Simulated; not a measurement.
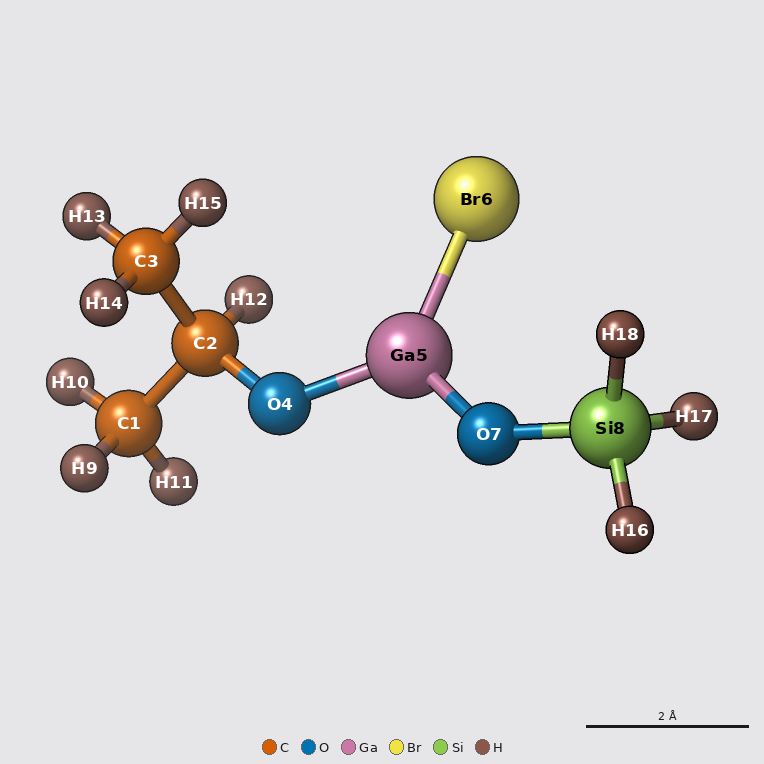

Numbered structure. Computed geometry: PBE0-D4/def2-TZVP optimisation. No frequency run is at hand to confirm it as a minimum.

List the bonds and their lengths. Leave out bonds to hydrogen.

```
   bond  length (Å)
  C1–C2       1.514
  C2–C3       1.515
  C2–O4       1.425
 O4–Ga5       1.758
Ga5–Br6       2.275
 Ga5–O7       1.758
 O7–Si8       1.638
```

Time and hardware: the PBE0-D4/def2-TZVP relaxation behind this took 70 s (wall time) on one NVIDIA H100 GPU, with 4 threads (processor not recorded). Shared GPU; development build.
